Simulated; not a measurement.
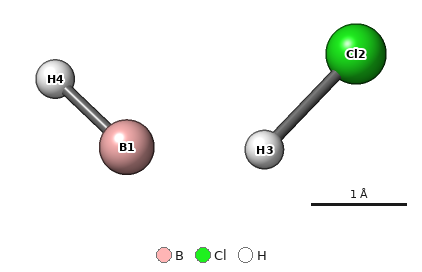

The input geometry (ball-and-stick view, seen at a tilt; atoms are numbered from 1 in the order of the input).

## Molecular dynamics, with input and output: BH₂Cl (part 1 of 4)

- system: BH₂Cl
- method: RHF/cc-pVDZ

It belongs to a series of runs on one base structure; here: dynamics from the highest image of the converged band. Figures and captions count atoms from 1; the log counts them from 0 in places.

### Input
```yaml
crystal:
  periodic: [false, false, false]
  atoms:
    - { symbol: B, position_ang: [0.067849, 0.0, -0.614091] }
    - { symbol: Cl, position_ang: [1.298932, 0.0, 1.693007] }
    - { symbol: H, position_ang: [1.287448, 0.0, 0.213785] }
    - { symbol: H, position_ang: [-1.11793, 0.0, -0.405699] }
basis:
  gaussian: { orbitals: cc-pVDZ }
hamiltonian:
  xc: hf
md:
  timestep: 0.5
  n_steps: 200
  ensemble: nve
  temperature: 100.0
  initial_velocities: maxwell_boltzmann
  seed: 7985
```

Hardware: 1 thread of Arm Neoverse V2, 24 GiB of memory available, shared host.

Launched with:
```bash
dft run input.yaml --threads 1 --pin off --max-ram 2048MiB --backend cpu --events-out ev --progress --plain --runs-dir out
```

### Output
```
Engine: dft, aarch64-unknown-linux-gnu
Functional definition: HF
  exchange = exact_x
  correlation = 0
469 factors; integrals over basis functions are off by at most 2.6e-4 eV
mean field evaluation 1: about -13201.8823 eV, gradient 1.6e1 eV
mean field evaluation 2: about -13201.8826 eV, gradient 1.6e1 eV
mean field evaluation 4: about -13203.0370 eV, gradient 1.7e0 eV
mean field evaluation 8: about -13203.0622 eV, gradient 2.1e-4 eV
mean field -13203.06213963 eV, -485.2035842743 hartree, gradient 1.2e-5 eV, S^2 0.000000; 0 other end points of the search recorded, 0 dependent functions left out
the calculation of the forces begins
reference -13203.06213963 eV, -485.2035842743 hartree; 12, 12 occupied and 30, 30 virtual orbitals, 469 factors
md step     0: t =     0.00 fs  T =   100.0 K  F+E_penalty+E_count = -13203.06213963 eV  E_kin = 0.025852 eV  conserved = -13203.03628763 eV  (33 SCF iters)
these checks for a lower state are left out or cut short: starts, cluster_reference, orbital_swaps, neighbouring_geometries, increment
469 factors; integrals over basis functions are off by at most 2.6e-4 eV
mean field evaluation 16: about -13203.0618 eV, gradient 1.7e-5 eV
mean field -13203.06178092 eV, -485.2035710921 hartree, gradient 1.9e-5 eV, S^2 0.000000; 0 other end points of the search recorded, 0 dependent functions left out
the calculation of the forces begins
reference -13203.06178092 eV, -485.2035710921 hartree; 12, 12 occupied and 30, 30 virtual orbitals, 469 factors
md step     1: t =     0.50 fs  T =    98.6 K  F+E_penalty+E_count = -13203.06178092 eV  E_kin = 0.025497 eV  conserved = -13203.03628406 eV  (25 SCF iters)
[... from here on the SCF iterations and repeated set-up lines of each step are left out, up to the last step ...]
md step     2: t =     1.00 fs  T =    94.7 K  F+E_penalty+E_count = -13203.06075100 eV  E_kin = 0.024478 eV  conserved = -13203.03627336 eV  (25 SCF iters)
md step     3: t =     1.50 fs  T =    88.8 K  F+E_penalty+E_count = -13203.05921785 eV  E_kin = 0.022960 eV  conserved = -13203.03625790 eV  (25 SCF iters)
md step     4: t =     2.00 fs  T =    81.9 K  F+E_penalty+E_count = -13203.05742376 eV  E_kin = 0.021182 eV  conserved = -13203.03624139 eV  (25 SCF iters)
md step     5: t =     2.50 fs  T =    75.0 K  F+E_penalty+E_count = -13203.05562691 eV  E_kin = 0.019399 eV  conserved = -13203.03622795 eV  (26 SCF iters)
md step     6: t =     3.00 fs  T =    68.9 K  F+E_penalty+E_count = -13203.05403789 eV  E_kin = 0.017817 eV  conserved = -13203.03622071 eV  (26 SCF iters)
md step     7: t =     3.50 fs  T =    64.0 K  F+E_penalty+E_count = -13203.05277103 eV  E_kin = 0.016550 eV  conserved = -13203.03622081 eV  (26 SCF iters)
md step     8: t =     4.00 fs  T =    60.3 K  F+E_penalty+E_count = -13203.05182602 eV  E_kin = 0.015599 eV  conserved = -13203.03622715 eV  (25 SCF iters)
md step     9: t =     4.50 fs  T =    57.5 K  F+E_penalty+E_count = -13203.05110527 eV  E_kin = 0.014869 eV  conserved = -13203.03623670 eV  (25 SCF iters)
md step    10: t =     5.00 fs  T =    55.0 K  F+E_penalty+E_count = -13203.05046058 eV  E_kin = 0.014215 eV  conserved = -13203.03624560 eV  (25 SCF iters)
md step    11: t =     5.50 fs  T =    52.2 K  F+E_penalty+E_count = -13203.04975316 eV  E_kin = 0.013503 eV  conserved = -13203.03625037 eV  (25 SCF iters)
md step    12: t =     6.00 fs  T =    49.0 K  F+E_penalty+E_count = -13203.04890798 eV  E_kin = 0.012659 eV  conserved = -13203.03624892 eV  (24 SCF iters)
md step    13: t =     6.50 fs  T =    45.3 K  F+E_penalty+E_count = -13203.04794737 eV  E_kin = 0.011706 eV  conserved = -13203.03624088 eV  (24 SCF iters)
md step    14: t =     7.00 fs  T =    41.7 K  F+E_penalty+E_count = -13203.04699694 eV  E_kin = 0.010769 eV  conserved = -13203.03622757 eV  (25 SCF iters)
md step    15: t =     7.50 fs  T =    38.9 K  F+E_penalty+E_count = -13203.04626570 eV  E_kin = 0.010054 eV  conserved = -13203.03621136 eV  (24 SCF iters)
md step    16: t =     8.00 fs  T =    38.0 K  F+E_penalty+E_count = -13203.04600850 eV  E_kin = 0.009813 eV  conserved = -13203.03619503 eV  (25 SCF iters)
md step    17: t =     8.50 fs  T =    39.8 K  F+E_penalty+E_count = -13203.04648238 eV  E_kin = 0.010301 eV  conserved = -13203.03618097 eV  (24 SCF iters)
md step    18: t =     9.00 fs  T =    45.4 K  F+E_penalty+E_count = -13203.04790817 eV  E_kin = 0.011737 eV  conserved = -13203.03617069 eV  (24 SCF iters)
md step    19: t =     9.50 fs  T =    55.2 K  F+E_penalty+E_count = -13203.05044660 eV  E_kin = 0.014282 eV  conserved = -13203.03616436 eV  (24 SCF iters)
md step    20: t =    10.00 fs  T =    69.8 K  F+E_penalty+E_count = -13203.05419534 eV  E_kin = 0.018035 eV  conserved = -13203.03616070 eV  (25 SCF iters)
md step    21: t =    10.50 fs  T =    89.2 K  F+E_penalty+E_count = -13203.05920970 eV  E_kin = 0.023053 eV  conserved = -13203.03615699 eV  (24 SCF iters)
md step    22: t =    11.00 fs  T =   113.7 K  F+E_penalty+E_count = -13203.06554609 eV  E_kin = 0.029397 eV  conserved = -13203.03614939 eV  (25 SCF iters)
md step    23: t =    11.50 fs  T =   143.9 K  F+E_penalty+E_count = -13203.07332373 eV  E_kin = 0.037190 eV  conserved = -13203.03613342 eV  (25 SCF iters)
md step    24: t =    12.00 fs  T =   180.6 K  F+E_penalty+E_count = -13203.08279591 eV  E_kin = 0.046691 eV  conserved = -13203.03610479 eV  (24 SCF iters)
md step    25: t =    12.50 fs  T =   225.7 K  F+E_penalty+E_count = -13203.09441860 eV  E_kin = 0.058358 eV  conserved = -13203.03606033 eV  (24 SCF iters)
md step    26: t =    13.00 fs  T =   282.0 K  F+E_penalty+E_count = -13203.10890187 eV  E_kin = 0.072903 eV  conserved = -13203.03599908 eV  (33 SCF iters)
md step    27: t =    13.50 fs  T =   353.2 K  F+E_penalty+E_count = -13203.12722909 eV  E_kin = 0.091306 eV  conserved = -13203.03592293 eV  (24 SCF iters)
md step    28: t =    14.00 fs  T =   444.0 K  F+E_penalty+E_count = -13203.15063185 eV  E_kin = 0.114794 eV  conserved = -13203.03583752 eV  (24 SCF iters)
md step    29: t =    14.50 fs  T =   560.0 K  F+E_penalty+E_count = -13203.18051240 eV  E_kin = 0.144759 eV  conserved = -13203.03575291 eV  (24 SCF iters)
md step    30: t =    15.00 fs  T =   706.4 K  F+E_penalty+E_count = -13203.21830925 eV  E_kin = 0.182627 eV  conserved = -13203.03568260 eV  (24 SCF iters)
md step    31: t =    15.50 fs  T =   888.4 K  F+E_penalty+E_count = -13203.26531359 eV  E_kin = 0.229671 eV  conserved = -13203.03564275 eV  (24 SCF iters)
md step    32: t =    16.00 fs  T =  1109.4 K  F+E_penalty+E_count = -13203.32245640 eV  E_kin = 0.286809 eV  conserved = -13203.03564768 eV  (24 SCF iters)
md step    33: t =    16.50 fs  T =  1371.0 K  F+E_penalty+E_count = -13203.39012965 eV  E_kin = 0.354429 eV  conserved = -13203.03570036 eV  (24 SCF iters)
md step    34: t =    17.00 fs  T =  1672.6 K  F+E_penalty+E_count = -13203.46817350 eV  E_kin = 0.432396 eV  conserved = -13203.03577757 eV  (23 SCF iters)
md step    35: t =    17.50 fs  T =  2013.0 K  F+E_penalty+E_count = -13203.55622281 eV  E_kin = 0.520405 eV  conserved = -13203.03581830 eV  (23 SCF iters)
md step    36: t =    18.00 fs  T =  2393.7 K  F+E_penalty+E_count = -13203.65454337 eV  E_kin = 0.618806 eV  conserved = -13203.03573694 eV  (23 SCF iters)
md step    37: t =    18.50 fs  T =  2822.4 K  F+E_penalty+E_count = -13203.76513299 eV  E_kin = 0.729649 eV  conserved = -13203.03548445 eV  (23 SCF iters)
md step    38: t =    19.00 fs  T =  3315.3 K  F+E_penalty+E_count = -13203.89222552 eV  E_kin = 0.857080 eV  conserved = -13203.03514537 eV  (23 SCF iters)
md step    39: t =    19.50 fs  T =  3891.2 K  F+E_penalty+E_count = -13204.04094584 eV  E_kin = 1.005962 eV  conserved = -13203.03498390 eV  (24 SCF iters)
md step    40: t =    20.00 fs  T =  4558.1 K  F+E_penalty+E_count = -13204.21367492 eV  E_kin = 1.178349 eV  conserved = -13203.03532617 eV  (24 SCF iters)
md step    41: t =    20.50 fs  T =  5297.7 K  F+E_penalty+E_count = -13204.40586249 eV  E_kin = 1.369555 eV  conserved = -13203.03630758 eV  (23 SCF iters)
md step    42: t =    21.00 fs  T =  6061.0 K  F+E_penalty+E_count = -13204.60460312 eV  E_kin = 1.566883 eV  conserved = -13203.03772040 eV  (22 SCF iters)
md step    43: t =    21.50 fs  T =  6779.6 K  F+E_penalty+E_count = -13204.79179504 eV  E_kin = 1.752662 eV  conserved = -13203.03913301 eV  (23 SCF iters)
md step    44: t =    22.00 fs  T =  7388.1 K  F+E_penalty+E_count = -13204.95011842 eV  E_kin = 1.909966 eV  conserved = -13203.04015276 eV  (22 SCF iters)
md step    45: t =    22.50 fs  T =  7843.2 K  F+E_penalty+E_count = -13205.06823412 eV  E_kin = 2.027632 eV  conserved = -13203.04060199 eV  (23 SCF iters)
md step    46: t =    23.00 fs  T =  8132.2 K  F+E_penalty+E_count = -13205.14286279 eV  E_kin = 2.102329 eV  conserved = -13203.04053360 eV  (23 SCF iters)
md step    47: t =    23.50 fs  T =  8268.6 K  F+E_penalty+E_count = -13205.17772139 eV  E_kin = 2.137591 eV  conserved = -13203.04013045 eV  (22 SCF iters)
md step    48: t =    24.00 fs  T =  8282.6 K  F+E_penalty+E_count = -13205.18080555 eV  E_kin = 2.141222 eV  conserved = -13203.03958382 eV  (21 SCF iters)
md step    49: t =    24.50 fs  T =  8210.7 K  F+E_penalty+E_count = -13205.16165544 eV  E_kin = 2.122628 eV  conserved = -13203.03902762 eV  (21 SCF iters)
md step    50: t =    25.00 fs  T =  8088.2 K  F+E_penalty+E_count = -13205.12948324 eV  E_kin = 2.090953 eV  conserved = -13203.03853059 eV  (22 SCF iters)
md step    51: t =    25.50 fs  T =  7945.8 K  F+E_penalty+E_count = -13205.09225351 eV  E_kin = 2.054137 eV  conserved = -13203.03811629 eV  (21 SCF iters)
md step    52: t =    26.00 fs  T =  7808.4 K  F+E_penalty+E_count = -13205.05642421 eV  E_kin = 2.018639 eV  conserved = -13203.03778515 eV  (21 SCF iters)
md step    53: t =    26.50 fs  T =  7695.7 K  F+E_penalty+E_count = -13205.02701718 eV  E_kin = 1.989487 eV  conserved = -13203.03753015 eV  (21 SCF iters)
md step    54: t =    27.00 fs  T =  7622.0 K  F+E_penalty+E_count = -13205.00778689 eV  E_kin = 1.970443 eV  conserved = -13203.03734429 eV  (22 SCF iters)
md step    55: t =    27.50 fs  T =  7597.7 K  F+E_penalty+E_count = -13205.00137354 eV  E_kin = 1.964151 eV  conserved = -13203.03722285 eV  (26 SCF iters)
md step    56: t =    28.00 fs  T =  7629.0 K  F+E_penalty+E_count = -13205.00940675 eV  E_kin = 1.972243 eV  conserved = -13203.03716344 eV  (25 SCF iters)
md step    57: t =    28.50 fs  T =  7718.6 K  F+E_penalty+E_count = -13205.03256473 eV  E_kin = 1.995401 eV  conserved = -13203.03716386 eV  (25 SCF iters)
md step    58: t =    29.00 fs  T =  7865.5 K  F+E_penalty+E_count = -13205.07061264 eV  E_kin = 2.033390 eV  conserved = -13203.03722238 eV  (25 SCF iters)
md step    59: t =    29.50 fs  T =  8065.5 K  F+E_penalty+E_count = -13205.12243509 eV  E_kin = 2.085099 eV  conserved = -13203.03733640 eV  (25 SCF iters)
md step    60: t =    30.00 fs  T =  8311.1 K  F+E_penalty+E_count = -13205.18607740 eV  E_kin = 2.148575 eV  conserved = -13203.03750227 eV  (24 SCF iters)
md step    61: t =    30.50 fs  T =  8591.5 K  F+E_penalty+E_count = -13205.25879992 eV  E_kin = 2.221084 eV  conserved = -13203.03771564 eV  (25 SCF iters)
md step    62: t =    31.00 fs  T =  8893.6 K  F+E_penalty+E_count = -13205.33714297 eV  E_kin = 2.299171 eV  conserved = -13203.03797210 eV  (25 SCF iters)
md step    63: t =    31.50 fs  T =  9201.3 K  F+E_penalty+E_count = -13205.41699662 eV  E_kin = 2.378729 eV  conserved = -13203.03826778 eV  (26 SCF iters)
md step    64: t =    32.00 fs  T =  9496.7 K  F+E_penalty+E_count = -13205.49367708 eV  E_kin = 2.455081 eV  conserved = -13203.03859632 eV  (26 SCF iters)
md step    65: t =    32.50 fs  T =  9759.9 K  F+E_penalty+E_count = -13205.56206254 eV  E_kin = 2.523121 eV  conserved = -13203.03894115 eV  (26 SCF iters)
md step    66: t =    33.00 fs  T =  9970.9 K  F+E_penalty+E_count = -13205.61693869 eV  E_kin = 2.577684 eV  conserved = -13203.03925508 eV  (26 SCF iters)
md step    67: t =    33.50 fs  T = 10113.0 K  F+E_penalty+E_count = -13205.65385418 eV  E_kin = 2.614417 eV  conserved = -13203.03943743 eV  (26 SCF iters)
md step    68: t =    34.00 fs  T = 10179.0 K  F+E_penalty+E_count = -13205.67080401 eV  E_kin = 2.631473 eV  conserved = -13203.03933132 eV  (26 SCF iters)
md step    69: t =    34.50 fs  T = 10180.5 K  F+E_penalty+E_count = -13205.67066443 eV  E_kin = 2.631870 eV  conserved = -13203.03879462 eV  (26 SCF iters)
md step    70: t =    35.00 fs  T = 10155.3 K  F+E_penalty+E_count = -13205.66320325 eV  E_kin = 2.625343 eV  conserved = -13203.03785989 eV  (24 SCF iters)
md step    71: t =    35.50 fs  T = 10163.0 K  F+E_penalty+E_count = -13205.66422777 eV  E_kin = 2.627334 eV  conserved = -13203.03689328 eV  (23 SCF iters)
md step    72: t =    36.00 fs  T = 10263.1 K  F+E_penalty+E_count = -13205.68973709 eV  E_kin = 2.653223 eV  conserved = -13203.03651382 eV  (23 SCF iters)
md step    73: t =    36.50 fs  T = 10480.3 K  F+E_penalty+E_count = -13205.74654281 eV  E_kin = 2.709366 eV  conserved = -13203.03717681 eV  (22 SCF iters)
md step    74: t =    37.00 fs  T = 10779.7 K  F+E_penalty+E_count = -13205.82551740 eV  E_kin = 2.786766 eV  conserved = -13203.03875162 eV  (22 SCF iters)
md step    75: t =    37.50 fs  T = 11074.1 K  F+E_penalty+E_count = -13205.90346145 eV  E_kin = 2.862882 eV  conserved = -13203.04057954 eV  (22 SCF iters)
md step    76: t =    38.00 fs  T = 11259.7 K  F+E_penalty+E_count = -13205.95281767 eV  E_kin = 2.910856 eV  conserved = -13203.04196117 eV  (23 SCF iters)
md step    77: t =    38.50 fs  T = 11255.6 K  F+E_penalty+E_count = -13205.95234447 eV  E_kin = 2.909791 eV  conserved = -13203.04255298 eV  (30 SCF iters)
md step    78: t =    39.00 fs  T = 11025.9 K  F+E_penalty+E_count = -13205.89280640 eV  E_kin = 2.850413 eV  conserved = -13203.04239370 eV  (22 SCF iters)
md step    79: t =    39.50 fs  T = 10580.2 K  F+E_penalty+E_count = -13205.77689702 eV  E_kin = 2.735185 eV  conserved = -13203.04171184 eV  (23 SCF iters)
md step    80: t =    40.00 fs  T =  9961.6 K  F+E_penalty+E_count = -13205.61601475 eV  E_kin = 2.575270 eV  conserved = -13203.04074487 eV  (22 SCF iters)
md step    81: t =    40.50 fs  T =  9233.1 K  F+E_penalty+E_count = -13205.42660028 eV  E_kin = 2.386939 eV  conserved = -13203.03966173 eV  (22 SCF iters)
md step    82: t =    41.00 fs  T =  8466.6 K  F+E_penalty+E_count = -13205.22734522 eV  E_kin = 2.188782 eV  conserved = -13203.03856327 eV  (22 SCF iters)
md step    83: t =    41.50 fs  T =  7735.9 K  F+E_penalty+E_count = -13205.03739607 eV  E_kin = 1.999885 eV  conserved = -13203.03751113 eV  (22 SCF iters)
md step    84: t =    42.00 fs  T =  7112.0 K  F+E_penalty+E_count = -13204.87516537 eV  E_kin = 1.838606 eV  conserved = -13203.03655924 eV  (22 SCF iters)
md step    85: t =    42.50 fs  T =  6659.2 K  F+E_penalty+E_count = -13204.75730980 eV  E_kin = 1.721538 eV  conserved = -13203.03577187 eV  (22 SCF iters)
md step    86: t =    43.00 fs  T =  6430.4 K  F+E_penalty+E_count = -13204.69760429 eV  E_kin = 1.662379 eV  conserved = -13203.03522565 eV  (21 SCF iters)
md step    87: t =    43.50 fs  T =  6462.4 K  F+E_penalty+E_count = -13204.70566103 eV  E_kin = 1.670660 eV  conserved = -13203.03500081 eV  (22 SCF iters)
md step    88: t =    44.00 fs  T =  6771.0 K  F+E_penalty+E_count = -13204.78561517 eV  E_kin = 1.750448 eV  conserved = -13203.03516711 eV  (21 SCF iters)
md step    89: t =    44.50 fs  T =  7346.5 K  F+E_penalty+E_count = -13204.93498131 eV  E_kin = 1.899212 eV  conserved = -13203.03576979 eV  (21 SCF iters)
md step    90: t =    45.00 fs  T =  8150.6 K  F+E_penalty+E_count = -13205.14390684 eV  E_kin = 2.107092 eV  conserved = -13203.03681533 eV  (20 SCF iters)
md step    91: t =    45.50 fs  T =  9116.8 K  F+E_penalty+E_count = -13205.39512188 eV  E_kin = 2.356884 eV  conserved = -13203.03823799 eV  (20 SCF iters)
md step    92: t =    46.00 fs  T = 10154.9 K  F+E_penalty+E_count = -13205.66511175 eV  E_kin = 2.625252 eV  conserved = -13203.03985952 eV  (20 SCF iters)
md step    93: t =    46.50 fs  T = 11162.3 K  F+E_penalty+E_count = -13205.92705623 eV  E_kin = 2.885665 eV  conserved = -13203.04139131 eV  (19 SCF iters)
md step    94: t =    47.00 fs  T = 12041.1 K  F+E_penalty+E_count = -13206.15538623 eV  E_kin = 3.112859 eV  conserved = -13203.04252771 eV  (20 SCF iters)
md step    95: t =    47.50 fs  T = 12716.4 K  F+E_penalty+E_count = -13206.33053663 eV  E_kin = 3.287444 eV  conserved = -13203.04309302 eV  (20 SCF iters)
md step    96: t =    48.00 fs  T = 13146.7 K  F+E_penalty+E_count = -13206.44181106 eV  E_kin = 3.398698 eV  conserved = -13203.04311343 eV  (21 SCF iters)
md step    97: t =    48.50 fs  T = 13324.1 K  F+E_penalty+E_count = -13206.48728790 eV  E_kin = 3.444541 eV  conserved = -13203.04274655 eV  (21 SCF iters)
md step    98: t =    49.00 fs  T = 13266.0 K  F+E_penalty+E_count = -13206.47166481 eV  E_kin = 3.429526 eV  conserved = -13203.04213901 eV  (22 SCF iters)
md step    99: t =    49.50 fs  T = 13007.2 K  F+E_penalty+E_count = -13206.40396638 eV  E_kin = 3.362611 eV  conserved = -13203.04135553 eV  (22 SCF iters)
md step   100: t =    50.00 fs  T = 12594.0 K  F+E_penalty+E_count = -13206.29621359 eV  E_kin = 3.255794 eV  conserved = -13203.04041912 eV  (22 SCF iters)
md step   101: t =    50.50 fs  T = 12081.6 K  F+E_penalty+E_count = -13206.16270490 eV  E_kin = 3.123325 eV  conserved = -13203.03938010 eV  (22 SCF iters)
md step   102: t =    51.00 fs  T = 11530.0 K  F+E_penalty+E_count = -13206.01906978 eV  E_kin = 2.980735 eV  conserved = -13203.03833493 eV  (23 SCF iters)
md step   103: t =    51.50 fs  T = 10998.8 K  F+E_penalty+E_count = -13205.88080276 eV  E_kin = 2.843407 eV  conserved = -13203.03739589 eV  (21 SCF iters)
md step   104: t =    52.00 fs  T = 10540.6 K  F+E_penalty+E_count = -13205.76160921 eV  E_kin = 2.724952 eV  conserved = -13203.03665771 eV  (23 SCF iters)
md step   105: t =    52.50 fs  T = 10195.8 K  F+E_penalty+E_count = -13205.67200141 eV  E_kin = 2.635819 eV  conserved = -13203.03618259 eV  (31 SCF iters)
md step   106: t =    53.00 fs  T =  9988.9 K  F+E_penalty+E_count = -13205.61834700 eV  E_kin = 2.582341 eV  conserved = -13203.03600602 eV  (23 SCF iters)
md step   107: t =    53.50 fs  T =  9926.4 K  F+E_penalty+E_count = -13205.60231594 eV  E_kin = 2.566169 eV  conserved = -13203.03614738 eV  (22 SCF iters)
md step   108: t =    54.00 fs  T =  9995.3 K  F+E_penalty+E_count = -13205.62059566 eV  E_kin = 2.583981 eV  conserved = -13203.03661460 eV  (22 SCF iters)
md step   109: t =    54.50 fs  T = 10163.3 K  F+E_penalty+E_count = -13205.66482361 eV  E_kin = 2.627427 eV  conserved = -13203.03739694 eV  (23 SCF iters)
md step   110: t =    55.00 fs  T = 10379.9 K  F+E_penalty+E_count = -13205.72185213 eV  E_kin = 2.683407 eV  conserved = -13203.03844527 eV  (23 SCF iters)
md step   111: t =    55.50 fs  T = 10579.4 K  F+E_penalty+E_count = -13205.77464011 eV  E_kin = 2.734998 eV  conserved = -13203.03964212 eV  (22 SCF iters)
```

The run behind this (4 atoms in its input) took 48 s on one thread of Arm Neoverse V2. The machine was shared, and the program was a development build.
